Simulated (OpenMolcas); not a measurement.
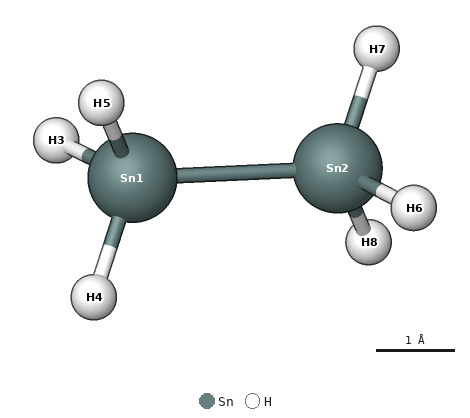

*The structure (ball-and-stick view, seen at a tilt; atoms are numbered from 1 in the order of the input). Sticks mark near contacts.*

Bond lengths as drawn: H–Sn 1.66 Å and Sn–Sn 2.71 Å.

Run report: Sn2H6, single-point calculation

The run: single-point calculation of Sn2H6, SMILES [SnH3][SnH3]. Method and program: CASPT2/STO-3G (OpenMolcas 26.06).

The geometry comes from this level: GFN2-xTB.

### Input file
```
* H6Sn2 CASPT2

&GATEWAY
  Coord
  8
  angstrom
  Sn      -0.737880       0.490030      -1.027510
  Sn       0.739680      -0.489330       1.026520
  H       -0.580040      -0.406290      -2.419590
  H       -2.366780       0.523730      -0.691230
  H       -0.322140       2.049270      -1.433300
  H        0.559390       0.391310       2.426680
  H        2.370560      -0.504310       0.697820
  H        0.337210      -2.054400       1.420610
  Basis
  STO-3G
  Group
  NoSym

&SEWARD

&RASSCF
  FileOrb
  $CurrDir/step2.RasOrb
  Spin
  1
  Nactel
  4 0 0
  Inactive
  51
  Ras2
  4
  OrbListing
  Nothing

&CASPT2
  IPEA
  0.25
  Shift
  0.1
```

Launch command:
```bash
export MOLCAS_MEM=1860
pymolcas step14.inp > step14.log
```

### The program's output
```
--- Start Module: gateway ---

                                              &GATEWAY

                       available to each process: 1.9 GB of memory, 1 thread

++    Symmetry information:
      ---------------------

                    Character Table for C1

                             E
                    a        1  x, y, xy, Rz, z, xz, Ry, yz, Rx, I
--

++    Basis set information:
      ----------------------

      Basis set label: SN.STO-3G.........

      Electronic valence basis set:
      ------------------
      Associated Effective Charge  50.000000 au
      Associated Actual Charge     50.000000 au
      Nuclear Model: Point charge

      Shell  nPrim  nBasis  Cartesian Spherical Contaminant
         s      15       5        X
         p      12       4        X
         d       6       2                 X

      Basis set label: H.STO-3G.........

      Electronic valence basis set:
      ------------------
      Associated Effective Charge   1.000000 au
      Associated Actual Charge      1.000000 au
      Nuclear Model: Point charge

      Shell  nPrim  nBasis  Cartesian Spherical Contaminant
         s       3       1        X
--

++    Molecular structure info:
      -------------------------

                    ************************************************
                    **** Cartesian Coordinates / bohr, angstrom ****
                    ************************************************

     Center  Label                x              y              z                     x              y              z
        1      SN1             -1.394391       0.926022      -1.941712             -0.737880       0.490030      -1.027510
        2      SN2              1.397793      -0.924700       1.939842              0.739680      -0.489330       1.026520
        3      H3              -1.096117      -0.767777      -4.572362             -0.580040      -0.406290      -2.419590
        4      H4              -4.472566       0.989706      -1.306235             -2.366780       0.523730      -0.691230
        5      H5              -0.608756       3.872559      -2.708544             -0.322140       2.049270      -1.433300
        6      H6               1.057094       0.739469       4.585761              0.559390       0.391310       2.426680
        7      H7               4.479709      -0.953008       1.318689              2.370560      -0.504310       0.697820
        8      H8               0.637235      -3.882253       2.684564              0.337210      -2.054400       1.420610

                    ***************************************
                    *    InterNuclear Distances / bohr    *
                    ***************************************

               1 SN1           2 SN2           3 H3            4 H4            5 H5            6 H6
    1 SN1      0.000000
    2 SN2      5.127175        0.000000
    3 H3       3.142967        6.975171        0.000000
    4 H4       3.143731        6.975893        5.015650        0.000000
    5 H5       3.144413        6.974771        5.024346        5.020591        0.000000
    6 H6       6.975133        3.144268        9.527818        8.084267        8.111609        0.000000
    7 H7       6.976104        3.144017        8.113484        9.529302        8.086853        5.025190
    8 H8       6.974916        3.143276        8.085014        8.110027        9.527603        5.015092

               7 H7            8 H8
    7 H7       0.000000
    8 H8       5.021026        0.000000

                    *******************************************
                    *    InterNuclear Distances / angstrom    *
                    *******************************************

               1 SN1           2 SN2           3 H3            4 H4            5 H5            6 H6
    1 SN1      0.000000
    2 SN2      2.713184        0.000000
    3 H3       1.663187        3.691102        0.000000
    4 H4       1.663591        3.691483        2.654168        0.000000
    5 H5       1.663952        3.690890        2.658770        2.656782        0.000000
    6 H6       3.691082        1.663875        5.041904        4.278010        4.292479        0.000000
    7 H7       3.691595        1.663742        4.293471        5.042689        4.279378        2.659216
    8 H8       3.690967        1.663350        4.278405        4.291641        5.041791        2.653872

               7 H7            8 H8
    7 H7       0.000000
    8 H8       2.657013        0.000000
--

            Nuclear Potential Energy            628.28408394 au

--- Stop Module: gateway /rc=_RC_ALL_IS_WELL_ ---

--- Start Module: seward ---

                                              &SEWARD

                       available to each process: 1.9 GB of memory, 1 thread

               SEWARD will generate:
                  Multipole Moment integrals up to order  2
                  Kinetic Energy integrals
                  Nuclear Attraction integrals (point charge)
                  One-Electron Hamiltonian integrals
                  Velocity integrals
                  Orbital angular momentum around (  0.0016   0.0006  -0.0009 )
                  Velocity quadrupole around (  0.0016   0.0006  -0.0009 )
                  Two-Electron Repulsion integrals

                   Integrals are discarded if absolute value <: 1.00E-14
                   Integral cutoff threshold is set to       <: 1.00E-16

            Nuclear Potential Energy            628.28408394 au

      Basis set specifications :
      Symmetry species         a
      Basis functions           60

--- Stop Module: seward /rc=_RC_ALL_IS_WELL_ ---
--- Module seward spent 1 second ---

--- Start Module: rasscf ---

                                              &RASSCF

                       available to each process: 1.9 GB of memory, 1 thread

      Header of the ONEINT file:
      --------------------------

      OrdInt status: non-squared

      Cartesian coordinates in angstrom:
      -----------------------------------------------------
      No.  Label        X            Y            Z
      -----------------------------------------------------
       1   SN1       -0.73788000   0.49003000  -1.02751000
       2   SN2        0.73968000  -0.48933000   1.02652000
       3   H3        -0.58004000  -0.40629000  -2.41959000
       4   H4        -2.36678000   0.52373000  -0.69123000
       5   H5        -0.32214000   2.04927000  -1.43330000
       6   H6         0.55939000   0.39131000   2.42668000
       7   H7         2.37056000  -0.50431000   0.69782000
       8   H8         0.33721000  -2.05440000   1.42061000
      -----------------------------------------------------
      Nuclear repulsion energy =  628.28408394

++    Wave function specifications:
      -----------------------------

      Number of closed shell electrons         102
      Number of electrons in active shells       4
      Max number of holes in RAS1 space          0
      Max nr of electrons in RAS3 space          0
      Number of inactive orbitals               51
      Number of active orbitals                  4
      Number of secondary orbitals               5
      Spin quantum number                      0.0
      State symmetry                             1
--

++    Orbital specifications:
      -----------------------

      Symmetry species                           1
                                                 a
      Frozen orbitals                            0
      Inactive orbitals                         51
      Active orbitals                            4
      RAS1 orbitals                              0
      RAS2 orbitals                              4
      RAS3 orbitals                              0
      Secondary orbitals                         5
      Deleted orbitals                           0
      Number of basis functions                 60
--

++    CI expansion specifications:
      ----------------------------

      Number of CSFs                            20
      Number of spin combinations               21
      Number of determinants                    36
      Number of root(s) required                 1
      Root chosen for geometry opt.              1
      CI root used                               1

      highest root included in the CI            1
      max. size of the explicit Hamiltonian     20
--

++    Optimization specifications:
      ----------------------------

      RASSCF algorithm: Conventional
      Maximum number of macro iterations       200
      Maximum number of SX iterations          100
      Threshold for RASSCF energy            1.000E-08
      Threshold for max MO rotation          1.000E-01
      Threshold for max BLB element          1.000E-04
      Level shift parameter                  5.000E-01
      Make Quasi-Newton update
--

      The MO-coefficients are taken from the file:
      step2.RasOrb
      Title: RASSCF average (pseudo-natural) orbitals

      Total molecular charge    0.00

      ************************************************************************************************************************
      *                                            Wave function control section                                             *
      ************************************************************************************************************************

                                         RASSCF iterations: Energy and convergence statistics
                                         ----------------------------------------------------

          iter iter root      energy       change     param      element    value   shift minimum  type update hh:mm:ss
 Nr of preliminary CI iterations:   1
      Total energies have been shifted. Add               -11000.00 au
        1   1    3    1  -930.15174936    0.00E+00   2.23E-05   52  56 1  1.94E-06   0.00   0.00    SX    NO    0:00:00
        2   1    3    1  -930.15174936   -1.69E-10  -1.41E-05   52  56 1  5.10E-07   0.00   0.00    SX    NO    0:00:00
        3   1    2    1  -930.15174936   -2.36E-11  -9.06E-06   53  59 1  2.53E-07   0.00   0.00    SX    NO    0:00:00
        4   1    2    1  -930.15174936    5.46E-12   5.86E-06   53  59 1  1.53E-07   0.00   0.00    SX    NO    0:00:00
      Convergence after  4 iterations
        5   1    2    1  -930.15174936   -1.46E-11   5.86E-06   53  59 1  1.01E-07   0.00   0.00    SX    NO    0:00:00

      ************************************************************************************************************************
                                                      Wave function printout:
                       occupation of active orbitals, and spin coupling of open shells (u,d: Spin up or down)
      ************************************************************************************************************************

      Note: transformation to natural orbitals
      has been made, which may change the order of the CSFs.

      printout of CI-coefficients larger than  0.05 for root  1
      energy=  -11930.151749
      conf/sym  1111     Coeff  Weight
             1  2200  -0.99107 0.98222
             6  2020   0.06196 0.00384
            14  0202   0.11070 0.01225

      Natural orbitals and occupation numbers for root  1
      sym 1:   1.974075   1.990244   0.009760   0.025922

      ************************************************************************************************************************
      *                                                    Final results                                                     *
      ************************************************************************************************************************

++    Final optimization conditions:
      ------------------------------

      Average CI energy                          -11930.15174936
      RASSCF energy for state  1                 -11930.15174936
      Super-CI energy                                -0.00000000
      RASSCF energy change                           -0.00000000
      Max change in MO coefficients              -4.615E-06
      Max non-diagonal density matrix element     5.864E-06
      Maximum BLB matrix element                  1.014E-07
      (orbital pair  53,  59 in symmetry   1)
      Norm of electronic gradient            2.257E-07
--

      Final state energy(ies):
      ------------------------

::    RASSCF root number  1 Total energy: -11930.15174936
      Von Neumann Entropy (Root   1) =  0.14433

      Mulliken population analysis for root number:  1
      -----------------------------------------------

++    Molecular charges:
      ------------------

      Mulliken charges per centre
      ---------------------------

                SN1     SN2     H3      H4      H5      H6      H7      H8
      Total   49.4541 49.4735  1.1821  1.1821  1.1820  1.1644  1.1808  1.1810

      N-E      0.5459  0.5265 -0.1821 -0.1821 -0.1820 -0.1644 -0.1808 -0.1810

      Total electronic charge=  106.000000

      Total            charge=   -0.000000
--

      Expectation values of various properties for root number:  1
      -----------------------------------------------------------

++    Molecular properties:
      ---------------------

      Charge (e):
                      =   -0.0000
      Dipole Moment (debye):
      Origin of the operator (angstrom)=    0.0009    0.0003   -0.0005
                   X=  8.3772E-03               Y=  4.6700E-02               Z=  8.2961E-02           Total=  9.5569E-02
      Quadrupole Moment (debye*angstrom):
      Origin of the operator (angstrom)=    0.0009    0.0003   -0.0005
                  XX= -5.4892E+01              XY=  5.9977E-01              XZ= -1.1622E+00              YY= -5.4399E+01
                  YZ=  8.8309E-01              ZZ= -5.5401E+01
      In traceless form (debye*angstrom)
                  XX=  7.7327E-03              XY=  8.9966E-01              XZ= -1.7432E+00              YY=  7.4812E-01
                  YZ=  1.3246E+00              ZZ= -7.5586E-01
--

      Average orbitals are written to the RASORB file
      Natural orbitals for root   1 are written to the RASORB.1 file
      Spin density orbitals for root   1 are written to the SPDORB.1 file

--- Stop Module: rasscf /rc=_RC_ALL_IS_WELL_ ---
--- Module rasscf spent 1 second ---

--- Start Module: caspt2 ---

                                              &CASPT2

                       available to each process: 1.9 GB of memory, 1 thread

++    Wave function specifications:
      -----------------------------

      Number of closed shell electrons          30
      Number of electrons in active shells       4
      Max number of holes in RAS1 space          0
      Max number of electrons in RAS3 space      0
      Number of inactive orbitals               15
      Number of active orbitals                  4
      Number of secondary orbitals               5
      Spin quantum number                      0.0
      State symmetry                             1
      Number of CSFs                            20
      Number of CASSCF root(s) available         1
      CASPT2 state passed to geometry opt.       1
      A file JOBMIX will be created
      This is a CASSCF or RASSCF reference function
--

++    Orbital specifications:
      -----------------------

      Symmetry species                           1
                                                 a
      Frozen orbitals                           36
      Inactive orbitals                         15
      Active orbitals                            4
      Secondary orbitals                         5
      Deleted orbitals                           0
      Number of basis functions                 60
--

++    CASPT2 specifications:
      ----------------------

      Type of calculation                        SS-CASPT2
      Fock operator                              state-specific
      IPEA shift                                 0.25
      Real shift                                 0.10
      Imaginary shift                            0.00
      The input orbitals will be transformed to quasi-canonical
--

--------------------------------------------------------------------------------
 Estimated memory requirements:
  POLY3 :                   250840
  RHS:                      256480
  SIGMA :                   259600
  PRPCTL:                        0
 Available workspace:    232489811

++ CASPT2 computation for group   1

********************************************************************************
 Multi-State initialization phase begins for group   1
--------------------------------------------------------------------------------
********************************************************************************
 Compute H0 matrices for state    1
--------------------------------------------------------------------------------
--------------------------------------------------------------------------------
 H0 matrices have been computed.

********************************************************************************
  CASPT2 EQUATION SOLUTION
--------------------------------------------------------------------------------

  Total nr of CASPT2 parameters:
   Before reduction:       14570
   After  reduction:       13615

 Variance of |WF0>:       0.1037279366

 The contributions to the second order correlation energy in atomic units.
-----------------------------------------------------------------------------------------------------------------------------
  IT.      VJTU        VJTI        ATVX        AIVX        VJAI        BVAT        BJAT        BJAI        TOTAL       RNORM
-----------------------------------------------------------------------------------------------------------------------------
   1    -0.000220   -0.000840   -0.000311   -0.002150   -0.003149   -0.001384   -0.003389   -0.042247   -0.053690    0.001343
   2    -0.000221   -0.000843   -0.000313   -0.002160   -0.003155   -0.001401   -0.003395   -0.042305   -0.053793    0.000099
   3    -0.000221   -0.000843   -0.000313   -0.002160   -0.003154   -0.001401   -0.003395   -0.042303   -0.053791    0.000010
-----------------------------------------------------------------------------------------------------------------------------

  FINAL CASPT2 RESULT:

      Reference energy:      -11930.1517493595
      E2 (Non-variational):      -0.0537900644
      Shift correction:          -0.0028264670
      E2 (Variational):          -0.0566165314
      Total energy:          -11930.2083658909
      Residual norm:              0.0000009581
      Reference weight:           0.97251

      Contributions to the CASPT2 correlation energy
      Active & Virtual Only:         -0.0017145395
      One Inactive Excited:          -0.0057752157
      Two Inactive Excited:          -0.0463003093

++ Denominators, etc.
--------------------------------------------------------------------------------------------------------------
 Report on small energy denominators, large coefficients, and large energy contributions.
CASE  SYMM ACTIVE-MIX  NON-ACTIVE INDICES          DENOMINATOR     RHS VALUE       COEFFICIENT     CONTRIBUTION
BJAIP    1  Se1.057 In1.047 Se1.058 In1.050         1.91408497     -0.05998190      0.03035644     -0.00182084
BJAIP    1  Se1.057 In1.050 Se1.057 In1.050         1.65924254      0.05093734     -0.02928881     -0.00149189
BJAIP    1  Se1.058 In1.050 Se1.058 In1.050         1.82688093      0.05718155     -0.02973037     -0.00170003
BJAIP    1  Se1.057 In1.049 Se1.059 In1.051         1.74734811     -0.04958426      0.02685456     -0.00133156
BJAIP    1  Se1.056 In1.049 Se1.060 In1.051         1.69856808      0.07274615     -0.04044664     -0.00294234
--

   (Skipping property calculation,
    use PROP keyword to activate)
--

  Total CASPT2 energies:
::    CASPT2 Root  1     Total energy: -11930.20836589

  A NEW JOBIPH FILE NAMED 'JOBMIX' IS PREPARED.
********************************************************************************
--- Stop Module: caspt2 /rc=_RC_ALL_IS_WELL_ ---

.##################.
.# Happy landing! #.
.##################.

    Timing: Wall=3.98 User=3.20 System=0.72
```

### Key numbers

- outcome: converged
- total energy: −11930.208366 hartree
- CASSCF energy: −11930.151749 hartree
- basis functions: 60
- hardware: 1 thread of Intel Xeon @ 2.90GHz (Ice Lake), 64 GiB of memory available, shared host
- wall time: 4.5 s
- peak memory: 0.39 GiB
